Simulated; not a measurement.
A series of calculations on CH$_{6}$BBr

## 1. Relaxation

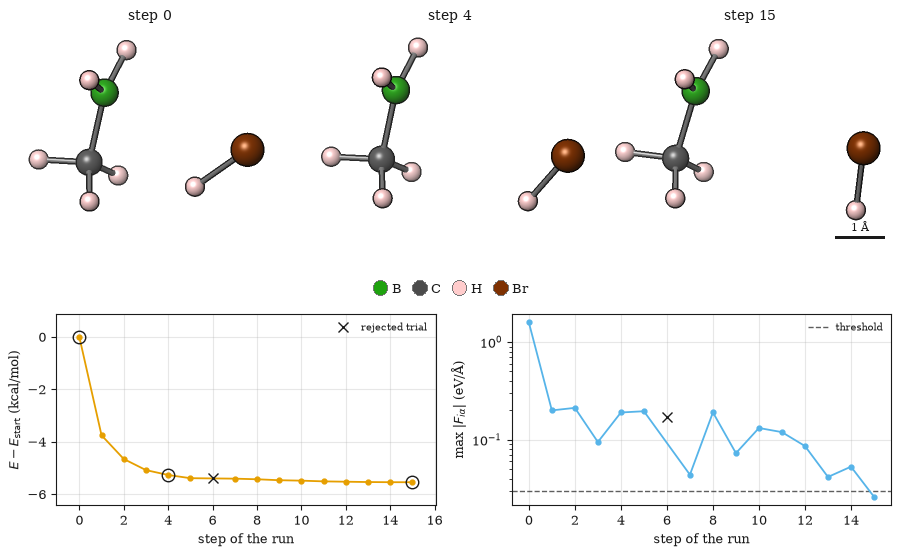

Frames of a relaxation of CH6BBr, marked on the history of the run. The picture is a ball-and-stick view, seen at a tilt.

The run was meant to prepare an end point of a later path (reaction) calculation, from a guessed geometry; whether the relaxed structure still is that end point isn't judged here.

All numbers below come from RHF/def2-SVP.

Input
```yaml
crystal:
  periodic: [false, false, false]
  atoms:
    - { symbol: B, position_ang: [0.02316, 0.14802, 0.22819] }
    - { symbol: C, position_ang: [0.034456, 0.245766, 1.817399] }
    - { symbol: H, position_ang: [-0.904772, -0.029501, 2.300732] }
    - { symbol: H, position_ang: [0.869249, -0.275115, 2.289424] }
    - { symbol: H, position_ang: [0.18795, 1.309747, 2.042456] }
    - { symbol: H, position_ang: [1.055723, 0.06937, -0.379074] }
    - { symbol: H, position_ang: [-0.998682, 0.262594, -0.391903] }
    - { symbol: Br, position_ang: [-0.419619, -3.041176, 0.634818] }
    - { symbol: H, position_ang: [-0.305065, -2.049005, 1.740256] }
basis:
  gaussian: { orbitals: def2-SVP }
hamiltonian:
  xc: hf
relax:
  f_tol: 0.03
  max_steps: 50
```

Run as
```bash
dft run input.yaml --threads 1 --pin off --max-ram 2048MiB --backend cpu --events-out ev --progress --plain --runs-dir out
```

Question: Describe the path.

Answer: The largest move after the best rigid fit is that of H9, 1.37 Å. Largest moves by element: H 1.37 Å, Br 0.37 Å, C 0.30 Å, B 0.19 Å. Among the contacts that change: Br8–H9 1.490 → 1.409 Å, B1–C2 1.592 → 1.574 Å. The energy falls by 5.54 kcal/mol in 14 accepted moves (15 points after the start). The largest force component goes from 1.6 to 0.026 eV/Å. The line search rejected the trial step at point 6 of the run, counted from 0. From step 0 to 4: H9 moves most (0.75 Å), energy −5.26 kcal/mol. From step 4 to 15: H9 moves most (0.62 Å), energy −0.28 kcal/mol.

```tsv
step	E − E(0), kcal/mol	largest force component, eV/Å	note
0	0.00	1.5878	
1	-3.75	0.1998	
2	-4.65	0.2122	
3	-5.08	0.0948	
4	-5.26	0.1902	
5	-5.39	0.1960	
6	-5.38	0.1702	rejected
7	-5.40	0.0439	
8	-5.43	0.1906	
9	-5.46	0.0729	
10	-5.48	0.1320	
11	-5.51	0.1197	
12	-5.52	0.0862	
13	-5.53	0.0416	
14	-5.54	0.0530	
15	-5.54	0.0261
```

Limits of the set-up: Hartree-Fock leaves out electron correlation.

## 2. Relaxation

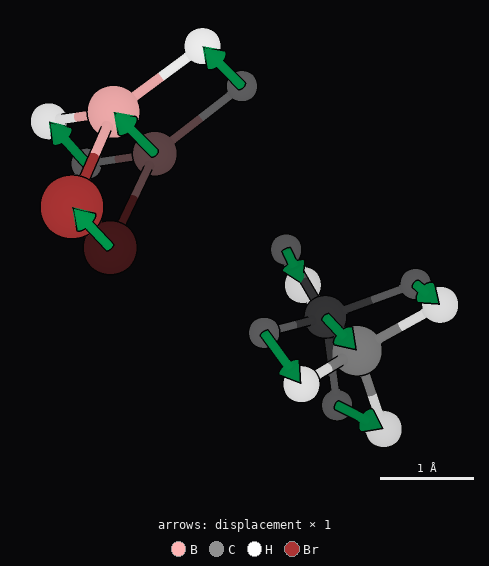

A relaxation of CH6BBr. The starting structure is drawn faded, the final one solid; green arrows show the displacements, at their true length. The two geometries are superimposed by the best rigid fit.

Style: ball-and-stick. Shown from a free direction.

The run was meant to prepare an end point of a later path (reaction) calculation, from a guessed geometry; whether the relaxed structure still is that end point isn't judged here.

These are results of RHF/def2-SVP, not measurements.

The input:
```yaml
crystal:
  periodic: [false, false, false]
  atoms:
    - { symbol: B, position_ang: [-0.087474, -0.486565, -0.392828] }
    - { symbol: C, position_ang: [-0.008659, -0.095825, 2.392111] }
    - { symbol: H, position_ang: [-1.052428, 0.084122, 2.66079] }
    - { symbol: H, position_ang: [0.587681, -0.207929, 3.300821] }
    - { symbol: H, position_ang: [0.37509, 0.751962, 1.827569] }
    - { symbol: H, position_ang: [0.998686, -0.021139, -0.503998] }
    - { symbol: H, position_ang: [-1.102277, 0.126037, -0.317776] }
    - { symbol: Br, position_ang: [-0.231887, -2.478731, -0.506101] }
    - { symbol: H, position_ang: [0.063668, -1.031231, 1.821712] }
basis:
  gaussian: { orbitals: def2-SVP }
hamiltonian:
  xc: hf
relax:
  f_tol: 0.03
  max_steps: 50
```

Command:
```bash
dft run input.yaml --threads 1 --pin off --max-ram 2048MiB --backend cpu --events-out ev --progress --plain --runs-dir out
```

Question: What did the optimiser do to the structure, and how much energy did it gain?

Answer: The atom that moves furthest after the best rigid fit is H9 (0.73 Å). By element the largest moves are H 0.73 Å, B 0.72 Å, Br 0.65 Å, C 0.56 Å. Some distances before and after: B1–Br8 2.001 → 1.915 Å, C2–H9 1.098 → 1.090 Å. Among the angles between lasting bonds that change: H6–B1–H7 125.8° → 123.6°, H5–C2–H9 111.8° → 109.7°. Over 8 accepted moves (10 points after the start) the energy falls by 25.9 kJ/mol. Largest force component: 1.2 eV/Å at the start, 0.029 eV/Å at the end. The line search rejected the trial steps at points 4, 8 of the run, counted from 0. The forces were under the threshold at step 5 (counted from 0), but the run went on from there. The run took 16 s on 1 thread of Arm Neoverse V2, with other jobs on the host, peak memory 0.17 GiB.

Limits of the set-up: the start holds two separate molecules, 2.3 Å apart at their closest, whose relative position is a soft coordinate and is computed without a dispersion correction; Hartree-Fock leaves out electron correlation.

## 3. Path

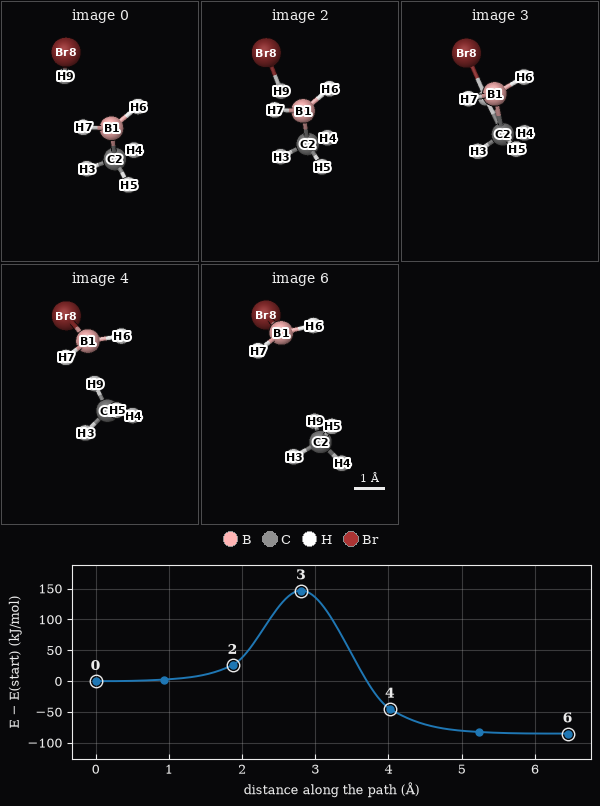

A search for the minimum-energy path of CH6BBr, made up at the start of CH5B and HBr by the nudged elastic band. Images are numbered from 0 (start) to 6 (end). Style: ball-and-stick. Shown from a free direction.

Computed with an electronic-structure code, RHF/def2-SVP. Set-up: 5 movable images; climbing image; force threshold 0.05 eV/Å; iteration limit 60; starting path through a guess of the saddle point.

### Read off the barrier and say what moves.

The energy climbs by 146.9 kJ/mol to image 3 and then falls by 231.9 kJ/mol, so the end point sits at −85.0 kJ/mol. Breaking: B1–C2 (1.57 → 1.72 at the top → 4.09 Å), Br8–H9 (1.41 → 1.69 at the top → 4.01 Å). Forming: B1–Br8 (3.77 → 2.37 at the top → 1.92 Å), C2–H9 (3.98 → 1.44 at the top → 1.09 Å). The band converged in 17 iterations. The largest component of the band force went from 7.6 to 0.038 eV/Å. The climbing image converged on the top of the path. Its vibrational analysis gives one imaginary mode (1407i cm⁻¹), as a transition state must have.

Limits of the set-up: the start holds two separate molecules, 3.7 Å apart at their closest, whose relative position is a soft coordinate and is computed without a dispersion correction; Hartree-Fock leaves out electron correlation.

The run took 2 min on 1 thread of Arm Neoverse V2 (shared host), peak memory 0.19 GiB.
